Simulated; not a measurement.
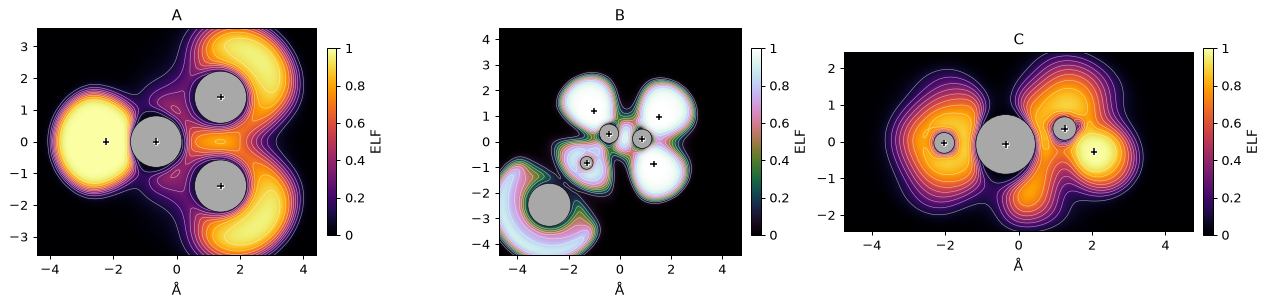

The ELF of 3 systems, each on a plane through atoms (crosses mark nuclei in the plane; grey discs cover the cores).

Method: isolated molecule in a Gaussian basis; Kohn-Sham density functional theory, functional PBE0.

System 1: AlH2NO (SMILES [NH-][Al+][OH]), the plane of atoms Al1, N2 and H5. Geometry: PBE0-D4/def2-TZVP.

```tsv
atom	x (Å)	y (Å)	z (Å)
Al	0.1684	0.0848	0.5534
N	0.3819	-1.5367	0.2410
O	0.3812	1.7420	0.6464
H	0.1136	2.4262	0.0373
H	-0.1957	-2.2958	0.5735
```

System 2: C2H3FGa (charge +1), the plane of atoms C2, C1 and H5. Geometry: B3LYP-D3(BJ)/6-311G**.

```xyz
7

C    -2.8071   -0.6374    0.3869
C    -2.4881   -1.2256   -0.7367
F    -1.7564   -0.2218    1.2724
Ga   -0.2802    0.1148    2.9007
H    -3.7556   -0.3708    0.8237
H    -3.2860   -1.5323   -1.4014
H    -1.4643   -1.4145   -1.0315
```

System 3: AlGe2H5, the plane of atoms Ge3, Al1 and H4. Geometry: r2SCAN-D4/def2-SVP.

```yaml
atoms:
  - { symbol: Al, position_ang: [-0.5845, -0.9381, -1.6465] }
  - { symbol: Ge, position_ang: [-0.9774, -1.9807, 0.5534] }
  - { symbol: Ge, position_ang: [-1.8451, 0.5816, -0.1693] }
  - { symbol: H, position_ang: [0.0574, -1.1233, -3.0739] }
  - { symbol: H, position_ang: [0.4719, -1.6989, -0.2546] }
  - { symbol: H, position_ang: [-1.3874, -2.5338, -0.9824] }
  - { symbol: H, position_ang: [-0.3851, 0.8318, -0.9683] }
  - { symbol: H, position_ang: [-2.2444, -0.0031, -1.6961] }
```

Which map belongs to which system?

Answer. Panel A is system 3, AlGe2H5: the plane holds Al, Ge and H. Al–Ge (2.47 Å): the ELF is about 0.40 at the midpoint. Panel B is system 2, C2H3FGa: the plane holds C, F and H. C–C (1.31 Å): the ELF peaks at about 0.95 between the atoms (a short, multiple covalent bond). Panel C is system 1, AlH2NO: the plane holds Al, N, O and H. Al–N (1.67 Å): the ELF peaks at about 0.85 in the valence shell of N, 0.6 Å from its nucleus, and is about 0.35 at the midpoint.

Run times: 3 timed runs behind this (inputs of 5 to 8 atoms) took 0.94 to 4.5 s of wall time each, on 2 threads of Intel Xeon 6975P-C (Granite Rapids). Launch command: `dft run input.yaml --threads 2 --pin off --max-ram 4350MiB --events-out events.jsonl --progress --plain --runs-dir runs`. The hosts were shared, so the times are rough. The program was a development build.
